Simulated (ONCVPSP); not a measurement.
**An ONCV potential for O, from input to tests**

Task: generate the file, and judge it by its errors in other configurations, its logarithmic derivatives, its ghosts and its cutoff.

Program: ONCVPSP 4.0.1.1 (patched build). Reference atom: LDA (Perdew-Wang 92), scalar-relativistic, spherical and spin-unpolarised. All values are calculated.

## (1) Settings

The settings as typed:

* element: oxygen (O, Z = 8)
* type: optimised norm-conserving Vanderbilt (ONCV)
* frozen core: [He]
* valence charge: 6
* reference configuration: 2s2 2p4
* partial waves: 2s: rc 1.00 bohr, ncon 3, nbas 7, qcut 6.6 1/bohr, 2 projectors, debl 3.2 Ha; 2p: rc 1.55 bohr, ncon 3, nbas 6, qcut 7 1/bohr, 2 projectors, debl 0.7 Ha; d scattering state at 0.09 Ha: rc 1.20 bohr, ncon 3, nbas 7, qcut 7.1 1/bohr, 2 projectors, debl 0.9 Ha
* local potential: polynomial inside 0.75 bohr (lpopt 5, dvloc0 3 Ha)
* core correction: Teter function, fcfact 5.5, rcfact 1.05

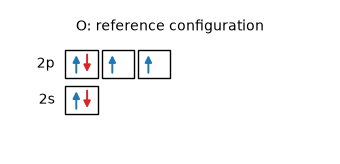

The outer shells as boxes. The arrows follow Hund's rule for the drawing; the calculation itself is spin-unpolarised.

The nodes and maxima of the atom's own shells, from an earlier all-electron run, set the scale for the radii.

All-electron outer shells of the reference configuration (LDA (PZ), scalar-relativistic, ld1.x):

```tsv
shell	level (eV)	outermost node (bohr)	outermost maximum (bohr)
1s	-510.89	–	0.13
2s	-23.75	0.28	0.88
2p	-9.20	–	0.82
```

## (2) Generation

O.dat

```
# ATOM AND REFERENCE CONFIGURATION
# atsym  z   nc   nv     iexc    psfile
  O 8.00    1    2  -001012      upf
#
#   n    l    f
    1    0    2.00
    2    0    2.00
    2    1    4.00
#
# PSEUDOPOTENTIAL AND OPTIMIZATION
# lmax
    2
#
#   l,   rc,      ep,       ncon, nbas, qcut
    0    1.00    0.00    3    7    6.60
    1    1.55    0.00    3    6    7.00
    2    1.20    0.09    3    7    7.10
#
# LOCAL POTENTIAL
# lloc, lpopt,  rc(5),   dvloc0
    4    5    0.75    3.00
#
# VANDERBILT-KLEINMAN-BYLANDER PROJECTORs
# l, nproj, debl
    0    2    3.20
    1    2    0.70
    2    2    0.90
#
# MODEL CORE CHARGE
# icmod, fcfact, rcfact
    3    5.50    1.05
#
# LOG DERIVATIVE ANALYSIS
# epsh1, epsh2, depsh
   -2.00    5.00    0.02
#
# OUTPUT GRID
# rlmax, drl
    6.00    0.01
#
# TEST CONFIGURATIONS
# ncnf
    4
# nvcnf
#   n    l    f
    2
    2    0    2.00
    2    1    3.00
#
    2
    2    0    2.00
    2    1    2.00
#
    2
    2    0    2.00
    2    1    1.00
#
    2
    2    0    1.00
    2    1    5.00
#
```

Run with:

```sh
$ oncvpsp.x < O.dat > O.out
```

The output, O.out (without the consistency checks and plot data):

```text
ONCVPSP  (Optimized Norm-Conservinng Vanderbilt PSeudopotential)
scalar-relativistic version 4.0.1.1, modified

#   n    l    f        energy (Ha)
    1    0    2.00    -1.8774045E+01
    2    0    2.00    -8.7292515E-01
    2    1    4.00    -3.3800406E-01

Reference configufation results
  iterations    24
  all-electron total energy (Ha)   -7.45263262D+01

Begin loop to  construct optimized pseudo wave functions
and semi-local pseudopoentials for all angular momenta

   Wellstate for l =  0  n =  4
     eigenvalue =   2.3271
     asymptotic potential =   2.8271
     half-point radius =  3.0368

Calculating optimized projector #   1

 for l=   0

    Fraction of norm inside rc  0.453936
    Optimizing pswf for qcut=   6.60 a_B^-1,  ecut=  21.78 Ha
    Residual kinetic energy error=  1.90D-03 Ha

    Energy error per electron        Cutoff
         Ha          eV             Ha
         0.01000     0.27211       14.19
         0.00100     0.02721       36.27
         0.00010     0.00272      137.57

Calculating optimized projector #   2

 for l=   0

    Fraction of norm inside rc  0.065130
    Optimizing pswf for qcut=   6.60 a_B^-1,  ecut=  21.78 Ha
    Residual kinetic energy error=  1.50D-03 Ha

    Energy error per electron        Cutoff
         Ha          eV             Ha
         0.01000     0.27211       12.19
         0.00100     0.02721       23.42
         0.00010     0.00272       54.65
         0.00001     0.00027      140.89

   Wellstate for l =  1  n =  3
     eigenvalue =   0.3620
     asymptotic potential =   0.8620
     half-point radius =  4.9039

Calculating optimized projector #   1

 for l=   1

    Fraction of norm inside rc  0.726339
    Optimizing pswf for qcut=   6.99 a_B^-1,  ecut=  24.43 Ha
    Residual kinetic energy error=  1.24D-04 Ha

    Energy error per electron        Cutoff
         Ha          eV             Ha
         0.01000     0.27211       16.69
         0.00100     0.02721       20.93
         0.00010     0.00272       26.67
         0.00001     0.00027       71.32

Calculating optimized projector #   2

 for l=   1

    Fraction of norm inside rc  0.107266
    Optimizing pswf for qcut=   6.99 a_B^-1,  ecut=  24.43 Ha
    Residual kinetic energy error=  8.31D-05 Ha

    Energy error per electron        Cutoff
         Ha          eV             Ha
         0.01000     0.27211       15.03
         0.00100     0.02721       20.10
         0.00010     0.00272       24.10
         0.00001     0.00027       38.97

   Wellstate for l =  2  n =  3
     eigenvalue =   0.0900
     asymptotic potential =   0.5900
     half-point radius = 23.3239

   Wellstate for l =  2  n =  4
     eigenvalue =   0.9900
     asymptotic potential =   1.4900
     half-point radius =  5.5388

Calculating optimized projector #   1

 for l=   2

    Fraction of norm inside rc  0.000048
    Optimizing pswf for qcut=   7.11 a_B^-1,  ecut=  25.30 Ha
    Residual kinetic energy error=  3.23D-08 Ha

    Energy error per electron        Cutoff
         Ha          eV             Ha
         0.01000     0.27211        0.17
         0.00100     0.02721        0.43
         0.00010     0.00272        1.58
         0.00001     0.00027        5.93

Calculating optimized projector #   2

 for l=   2

    Fraction of norm inside rc  0.021273
    Optimizing pswf for qcut=   7.11 a_B^-1,  ecut=  25.30 Ha
    Residual kinetic energy error=  2.42D-05 Ha

    Energy error per electron        Cutoff
         Ha          eV             Ha
         0.01000     0.27211        5.20
         0.00100     0.02721       12.76
         0.00010     0.00272       20.82
         0.00001     0.00027       28.56

Construct Vanderbilt / Kleinmman-Bylander projectors

B matrix Hermiticity error, ll=   0
   1   2   -1.8418E-04

  Orthonormal projector coefficients  9.3218E+00  2.6941E+00

B matrix Hermiticity error, ll=   1
   1   2    2.7112E-05

  Orthonormal projector coefficients -2.6624E+00 -1.1835E+00

B matrix Hermiticity error, ll=   2
   1   2    9.7300E-08

  Orthonormal projector coefficients -9.1125E+00 -7.0607E-01

Model core correction analysis
  based on d2Exc/dn_idn_j

d2excae - all-electron derivatives

   -5.123526D-02   -4.494458D-02
   -4.494593D-02   -4.347674D-02

d2excps - pseudofunction derivatives with no core correction

   -5.249759D-02   -4.781917D-02
   -4.782011D-02   -4.531292D-02

rms 2nd derivative error    2.317825E-03

rmatch, rhocmatch    0.3968    8.9047

Teter function model core charge with specified parameters

d2excps - pseudofunction derivatives with core correction

   -5.078960D-02   -4.711301D-02
   -4.711365D-02   -4.494597D-02

rms 2nd derivative error    1.714520E-03

Pseudoatom total energy  -15.525395

Diagnostic tests using Vanderbilt-Kleinman-Bylander pseudopotentials
  1 or more projectors used as specified by nproj input data

   l    rcore       rmatch      e in        delta e   norm test  slope test

   0   1.0028271   1.0332751  -0.8729252   0.0001128   1.0000821   1.0005075
   0   1.0028271   1.0332751   2.3270748   0.0000787   1.0002688   1.0002688

   1   1.5519534   1.5990740  -0.3380041  -0.0000568   1.0000049   0.9998940
   1   1.5519534   1.5990740   0.3619959  -0.0000006   1.0000616   1.0000616

   2   1.2071562   1.2438081   0.0900000  -0.0001269   1.0000480   1.0000480
   2   1.2071562   1.2438081   0.9900000  -0.0001232   1.0000608   1.0000608

 Testing for bound ghosts
   n   l    E NL Schr. Eq   E Basis Diag.   E Cutoff

   1   0       -0.872812       -0.853009    185.96

   2   1       -0.338061       -0.335151     64.01

 Testing for highly-localized positive-energy ghosts
       l    <radius>/rc     E Basis Diag.   E Cutoff

Test configuration 0

   n   l     f        eae           eps        diff
   1   0  2.0000  -18.77404474
   2   0  2.0000   -0.87292515   -0.87281235    1.13D-04
   2   1  4.0000   -0.33800406   -0.33806088   -5.68D-05

    Total energies and differences
      AE_ref= -7.45263262D+01  AE_tst= -7.45263262D+01  dif=  0.00D+00
      PS_ref= -1.55253955D+01  PS_tst= -1.55253955D+01  dif=  0.00D+00
      PSP excitation error=  0.00D+00

Test configuration 1

   n   l     f        eae           eps        diff
   1   0  2.0000  -19.46682094
   2   0  2.0000   -1.44792827   -1.44725592    6.72D-04
   2   1  3.0000   -0.90366975   -0.89753849    6.13D-03

    Total energies and differences
      AE_ref= -7.45263262D+01  AE_tst= -7.39168521D+01  dif=  6.09D-01
      PS_ref= -1.55253955D+01  PS_tst= -1.49180898D+01  dif=  6.07D-01
      PSP excitation error=  2.17D-03

Test configuration 2

   n   l     f        eae           eps        diff
   1   0  2.0000  -20.35414580
   2   0  2.0000   -2.13229951   -2.12441442    7.89D-03
   2   1  2.0000   -1.59331328   -1.56670046    2.66D-02

    Total energies and differences
      AE_ref= -7.45263262D+01  AE_tst= -7.26779270D+01  dif=  1.85D+00
      PS_ref= -1.55253955D+01  PS_tst= -1.36939456D+01  dif=  1.83D+00
      PSP excitation error=  1.69D-02

Test configuration 3

   n   l     f        eae           eps        diff
   1   0  2.0000  -21.42043782
   2   0  2.0000   -2.90719435   -2.88011557    2.71D-02
   2   1  1.0000   -2.39037665   -2.32048583    6.99D-02

    Total energies and differences
      AE_ref= -7.45263262D+01  AE_tst= -7.06945413D+01  dif=  3.83D+00
      PS_ref= -1.55253955D+01  PS_tst= -1.17565042D+01  dif=  3.77D+00
      PSP excitation error=  6.29D-02

Test configuration 4

   n   l     f        eae           eps        diff
   1   0  2.0000  -18.79640493
   2   0  1.0000   -0.88977606   -0.89155390   -1.78D-03
   2   1  5.0000   -0.35267033   -0.35529875   -2.63D-03

    Total energies and differences
      AE_ref= -7.45263262D+01  AE_tst= -7.39903138D+01  dif=  5.36D-01
      PS_ref= -1.55253955D+01  PS_tst= -1.49898763D+01  dif=  5.36D-01
      PSP excitation error=  4.93D-04
```

Wall time 1.9 s (1 thread of Intel Xeon 6975P-C, shared host).

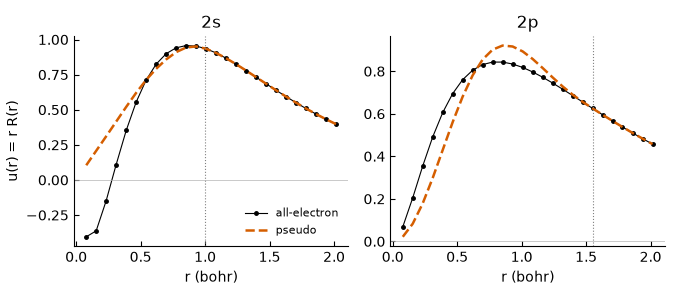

Bound waves of the atom and their pseudo partners (2s, 2p), with the matching radii dotted. The curves join 26 sampled radii.

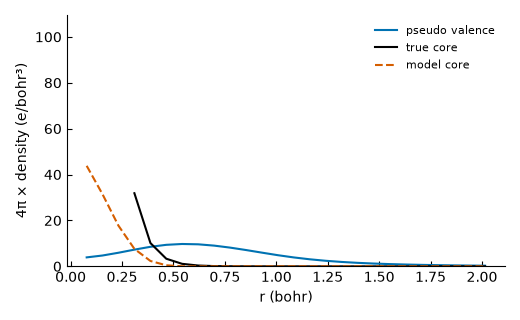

Valence density, true core and model core. The true core is left out near the nucleus, where the program caps it.

## (3) Transferability, from the output's test configurations

The tests as a table, with energies relative to 2s2 2p4.

| valence configuration | charge | ΔE all-electron (eV) | error AE − PS (meV) |
| --- | --- | --- | --- |
| 2s2 2p3 | +1 | 16.585 | +59 |
| 2s2 2p2 | +2 | 50.296 | +460 |
| 2s2 2p1 | +3 | 104.268 | +1712 |
| 2s1 2p5 | 0 | 14.586 | +13 |

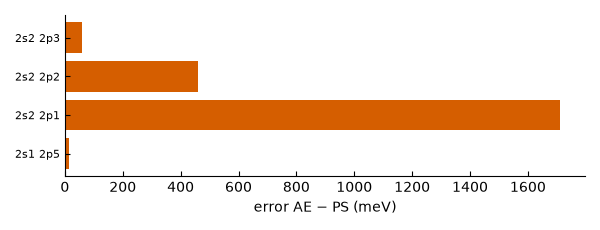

Error of the potential in each test configuration.

## (4) Logarithmic derivatives

Taken from the files of the generation run. The phase is arctan(r·R′/R) of the radial function R, unwrapped, with energies in Ha. A pole is an energy at which the radial function vanishes at the test radius. The pseudo phase is shifted by a multiple of π to meet the all-electron one at the reference energy. Levels narrower than the energy grid can be missing from the poles. The last column is the largest difference on the grid between −0.5 and +0.5 Ha.

| channel | radius (bohr) | reference (Ha) | poles AE | poles PS | window around the reference with phases within 0.05 rad (Ha) | largest difference near zero (rad) |
| --- | --- | --- | --- | --- | --- | --- |
| s | 1.01 | -0.87 | 3.40 | 3.40 | the whole range | 0.000 |
| p | 1.57 | -0.34 | 0.34 | 0.34 | the whole range | 0.000 |
| d | 1.22 | 0.09 | none | none | the whole range | 0.000 |

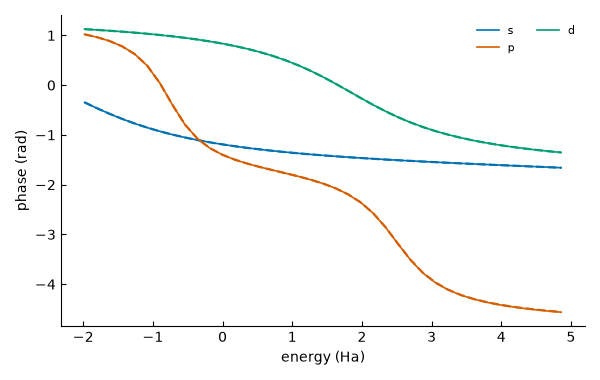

All-electron (solid) and pseudo (dashed) phases against energy.

## (5) Convergence and ghost test

Read off the output, the cutoffs (Ha) at which the residual kinetic energy of the hardest occupied pseudo-wave falls to 1 and 0.1 mHa per electron: 36 Ha and 138 Ha.

The program's own ghost test: no bound ghost flagged; no localised positive-energy state flagged.

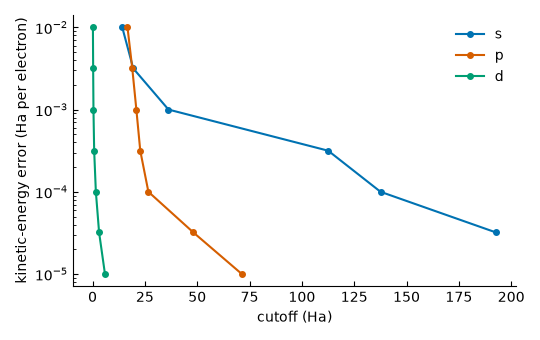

Convergence profile of the first projector's wave in each channel.

## (6) Summary of results

| quantity | value |
| --- | --- |
| cutoffs for 1 and 0.1 mHa per electron, occupied waves | 36 Ha and 138 Ha |
| bound ghosts | none found |
| GHOST(+) flags | none at low energy |
| largest test error (AE − PS) | +1712 meV, for 2s2 2p1 |
| largest phase difference near zero energy, channels read | 0.000 rad |
| rms error of d²Exc/dn², without and with the model core | 2.32 and 1.71 mHa |

What this shows: By total energies transferability is poor: the largest error is 1712 meV on 104.3 eV, for 2s2 2p1. That test lies far up in energy; among those under 40 eV, nearer to bonding, the largest error is 59 meV. The potential is hard: the looser tolerance needs 36 Ha. The tighter tolerance needs 138 Ha, and converged work needs a cutoff nearer that. At the looser tolerance the 2s wave is the slowest; 2p needs 21 Ha. The program's ghost test flags no bound state. Near zero energy the phases of the channels with partial waves agree within 0.001 rad. These are tests on the free atom; a crystal test is still owed.
